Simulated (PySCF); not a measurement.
## Run report: C₄H₂F₃NS, spin–spin coupling calculation

- system: C₄H₂F₃NS, SMILES C=C(C#N)SC(F)(F)F
- method: wB97X-D/6-31G* indirect spin-spin coupling, non-relativistic, gas phase (PySCF 2.14.0)

The geometry comes from this level: GFN2-xTB. Figures and captions count atoms from 1; the log counts them from 0 in places.

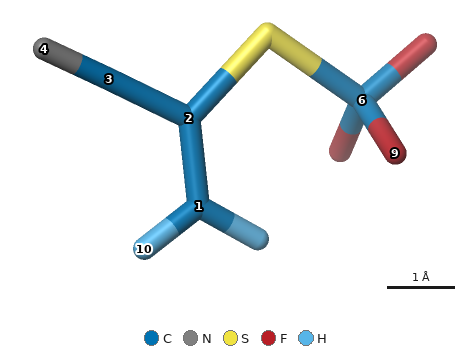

Fig. 1: The input geometry (stick view, seen at a tilt; atoms are numbered from 1 in the order of the input).

## Input
```
{"job": {"kind": "j", "xc": "wB97X-D", "basis": "6-31G*"}, "charge": 0, "multiplicity": 1}
C     -1.152630    -0.599172     0.090554
C     -0.840091     0.458861    -0.652967
C     -1.842447     1.334429    -1.142837
N     -2.662775     2.030853    -1.531454
S      0.774448     1.001481    -1.180484
C      1.863003    -0.286604    -0.461301
F      1.579635    -1.507850    -0.914475
F      3.116481    -0.010390    -0.790941
F      1.790457    -0.333467     0.869089
H     -2.186661    -0.792991     0.322369
H     -0.433995    -1.292480     0.486245
```

The first line tells a small driver script what to run in PySCF; the rest is the geometry in Å.

Run on 1 CPU thread, shared host.

Launched with:
```bash
OMP_NUM_THREADS=1 python <driver script> task.json out
```

## What the program printed
```
coarse grid: 11528 points
cycle   1  E = -905.6294417342  dE =  1.769e+00  |g| = 1.129e+00  |ddm| = 3.703e+00
cycle   2  E = -905.4850710599  dE =  1.444e-01  |g| = 1.506e+00  |ddm| = 1.863e+00
cycle   3  E = -905.8910022852  dE = -4.059e-01  |g| = 1.428e-01  |ddm| = 1.084e+00
cycle   4  E = -905.8941868197  dE = -3.185e-03  |g| = 8.399e-02  |ddm| = 1.634e-01
cycle   5  E = -905.8956850371  dE = -1.498e-03  |g| = 1.080e-02  |ddm| = 8.212e-02
cycle   6  E = -905.8957152911  dE = -3.025e-05  |g| = 3.478e-03  |ddm| = 1.694e-02
cycle   7  E = -905.8957190011  dE = -3.710e-06  |g| = 7.304e-04  |ddm| = 6.090e-03
final grid: 113128 points
cycle   8  E = -905.8517472678  dE = -1.326e-04  |g| = 9.633e-03  |ddm| = 4.218e-02
cycle   9  E = -905.8517499722  dE = -2.704e-06  |g| = 9.525e-03  |ddm| = 1.419e-02
cycle  10  E = -905.8517639731  dE = -1.400e-05  |g| = 1.565e-03  |ddm| = 6.046e-03
cycle  11  E = -905.8517644159  dE = -4.428e-07  |g| = 6.701e-04  |ddm| = 1.837e-03
cycle  12  E = -905.8517645150  dE = -9.911e-08  |g| = 2.555e-04  |ddm| = 6.777e-04
cycle  13  E = -905.8517645290  dE = -1.397e-08  |g| = 3.196e-05  |ddm| = 2.503e-04
cycle  14  E = -905.8517645294  dE = -4.090e-10  |g| = 1.144e-05  |ddm| = 6.849e-05
```

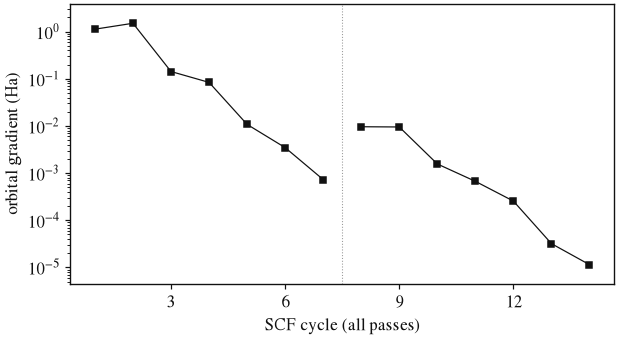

Fig. 2: Convergence of the self-consistent field: orbital gradient against the SCF cycle. The dotted line marks the change from a coarse to the final integration grid. The first 7 cycles use a coarse grid, the final grid takes over at cycle 8, and the field converges after 14 cycles in all.

```
converged SCF energy = -905.8517645294

Indirect spin-spin couplings (Hz)
  i      j    bonds     total        FC       PSO       DSO        SD
  0 C    6 F    4      4.141     4.029     0.243     0.208    -0.340
  0 C    7 F    4     -0.804    -0.741    -0.001    -0.294     0.231
  0 C    8 F    4      4.411     4.281     0.243     0.205    -0.318
  0 C    9 H    1    162.331   161.719    -0.163     0.774         -
  0 C   10 H    1    165.651   165.096    -0.357     0.911         -
  1 C    6 F    3     -1.405    -0.899    -0.693     0.158     0.029
  1 C    7 F    3      7.648     8.062    -0.095    -0.311    -0.009
  1 C    8 F    3     -1.411    -0.905    -0.684     0.151     0.028
  1 C    9 H    2     -1.790    -0.356    -1.175    -0.259         -
  1 C   10 H    2     -5.459    -4.052    -1.196    -0.211         -
  2 C    6 F    4      0.730     0.801     0.019    -0.110     0.020
  2 C    7 F    4      3.170     2.854     0.211    -0.232     0.337
  2 C    8 F    4      0.912     0.975     0.033    -0.116     0.020
  2 C    9 H    3      8.460     8.301    -0.057     0.216         -
  2 C   10 H    3     11.437    11.567     0.224    -0.353         -
  3 N    9 H    4      0.744     0.569     0.115     0.059         -
  3 N   10 H    4      0.285     0.183    -0.064     0.165         -
  4 S    6 F    2      4.469     4.346    -4.752     0.010     4.865
  4 S    7 F    2     21.144    26.445    -6.549     0.021     1.227
  4 S    8 F    2      4.924     4.534    -4.540     0.010     4.920
  4 S    9 H    3      0.601     0.965    -0.252    -0.112         -
  4 S   10 H    3      0.175     0.504    -0.327    -0.001         -
  5 C    6 F    1   -269.523  -243.838   -31.063     1.661     3.717
  5 C    7 F    1   -251.856  -225.763   -31.571     1.632     3.846
  5 C    8 F    1   -268.898  -243.339   -30.998     1.660     3.778
  5 C    9 H    4     -0.196    -0.104     0.094    -0.185         -
  6 F    7 F    2    114.242    94.322   -22.811    -0.015    42.747
  6 F    8 F    2     62.196    87.418   -63.552     0.101    38.229
  6 F    9 H    5      0.214     0.565     0.369    -0.626    -0.094
  6 F   10 H    5      3.802     3.300    -1.736     2.119     0.118
  7 F    8 F    2    114.358    94.874   -23.210    -0.015    42.710
  7 F    9 H    5      0.447     1.281     0.550    -1.344    -0.040
  7 F   10 H    5      0.464     1.558     0.017    -1.067    -0.043
  8 F    9 H    5      0.349     0.693     0.376    -0.639    -0.081
  8 F   10 H    5      3.855     3.355    -1.789     2.152     0.137
  9 H   10 H    2     -6.633    -5.531     1.715    -2.817         -
```

## Key numbers

| quantity | value |
| --- | --- |
| outcome | converged |
| total energy | −905.851765 hartree |
| HOMO | −9.44 eV |
| LUMO | 0.14 eV |
| dipole moment | 2.95 D |
| wall time | 24 s |
| peak memory | 0.78 GiB |

Settings chosen away from the usual ones: wB97X-D/6-31G*.

Hardware used: one thread of Intel Xeon Platinum 8488C. The machine was shared with other jobs.
